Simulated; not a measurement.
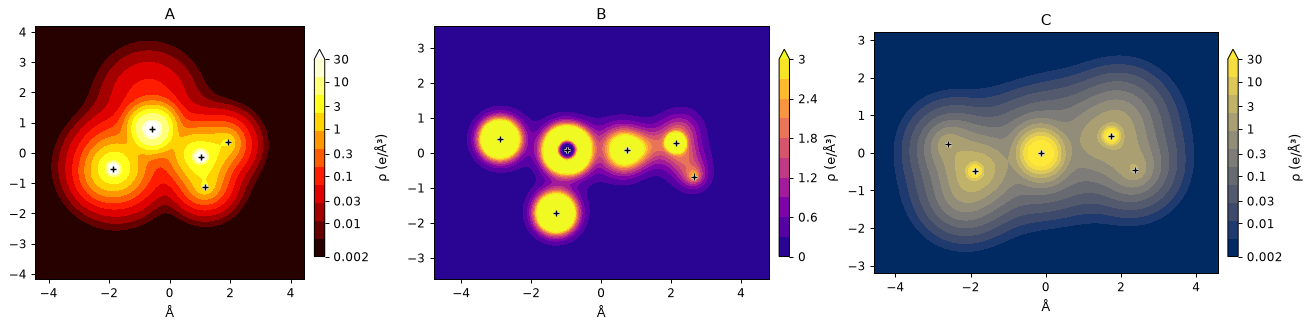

The electron density of 3 systems, each on a plane through atoms (crosses mark nuclei in the plane).

The calculation used an electronic-structure code, isolated molecule in a Gaussian basis; Kohn-Sham density functional theory, functional PBE0.

System 1: CH5NZn (SMILES [CH3][Zn][NH2]), the plane of atoms Zn3, C1 and H4. Geometry: PBE0-D4/def2-SVP.

```yaml
atoms:
  - { symbol: C, position_ang: [-1.0114, 1.2029, -0.4475] }
  - { symbol: N, position_ang: [1.1255, -1.5629, 0.9170] }
  - { symbol: Zn, position_ang: [0.1337, -0.2098, 0.2076] }
  - { symbol: H, position_ang: [-1.9427, 0.7936, -0.8715] }
  - { symbol: H, position_ang: [-0.5195, 1.7954, -1.2351] }
  - { symbol: H, position_ang: [-1.2947, 1.8938, 0.3629] }
  - { symbol: H, position_ang: [2.0206, -1.3451, 1.3471] }
  - { symbol: H, position_ang: [1.2493, -2.4174, 0.3804] }
```

System 2: CH5F2MoNO2, the plane of atoms C1, N5 and Mo4. Geometry: PBE0-D4/def2-SVP; core potentials replace the inner electrons of Mo.

```yaml
atoms:
  - { symbol: C, position_ang: [-0.0744, 0.9005, 1.5889] }
  - { symbol: F, position_ang: [-1.0373, 1.7523, -3.2784] }
  - { symbol: F, position_ang: [-1.6816, 3.2592, -1.1804] }
  - { symbol: Mo, position_ang: [-0.7913, 1.6546, -1.3384] }
  - { symbol: N, position_ang: [-0.4452, 1.3296, 0.3039] }
  - { symbol: O, position_ang: [-1.7836, 0.0869, -1.5587] }
  - { symbol: O, position_ang: [1.0101, 1.6635, -1.8340] }
  - { symbol: H, position_ang: [-0.5310, -0.0807, 1.8072] }
  - { symbol: H, position_ang: [-0.4071, 1.6246, 2.3518] }
  - { symbol: H, position_ang: [1.0230, 0.7972, 1.6517] }
  - { symbol: H, position_ang: [-2.0178, 0.0364, -2.5016] }
  - { symbol: H, position_ang: [1.0315, 1.7572, -2.8021] }
```

System 3: Br2H4N2Ti (SMILES [NH2][Ti]([NH2])([Br])[Br]), the plane of atoms Ti5, N3 and H6. Geometry: PBE0-D4/def2-SVP.

```yaml
atoms:
  - { symbol: Br, position_ang: [-0.0068, -2.3580, -1.3920] }
  - { symbol: Br, position_ang: [2.5404, 0.6170, -0.8245] }
  - { symbol: N, position_ang: [-0.8824, 0.9238, -0.8693] }
  - { symbol: N, position_ang: [0.1975, -0.4458, 1.4687] }
  - { symbol: Ti, position_ang: [0.4034, -0.2773, -0.3427] }
  - { symbol: H, position_ang: [-1.5631, 1.3949, -0.2810] }
  - { symbol: H, position_ang: [-0.9895, 1.2005, -1.8443] }
  - { symbol: H, position_ang: [0.7359, 0.0808, 2.1541] }
  - { symbol: H, position_ang: [-0.3468, -1.1823, 1.9139] }
```

Question: Match each panel to its system.

Answer: Panel A is system 3, Br2H4N2Ti: the plane holds N, Ti and H. Ti–N (1.83 Å): the density is about 1.1 e/Å³ at the midpoint. Panel B is system 2, CH5F2MoNO2: the plane holds C, F, Mo, N and H. C–N (1.40 Å): the density is about 2.1 e/Å³ at the midpoint. Panel C is system 1, CH5NZn: the plane holds C, N, Zn and H. Zn–N (1.82 Å): ρ is about 0.9 e/Å³ halfway.

Cost: 3 timed runs behind this (inputs of 8 to 12 atoms) took 2.6 to 6.3 s of wall time each, on 2 threads of Intel Xeon 6975P-C (Granite Rapids) or Intel Xeon Gold 6455B (Sapphire Rapids). Launch command of the longest: `dft run input.yaml --threads 2 --pin off --max-ram 6090MiB --events-out events.jsonl --progress --plain --runs-dir runs`. The hosts were shared, so the times are rough. The program was a development build.
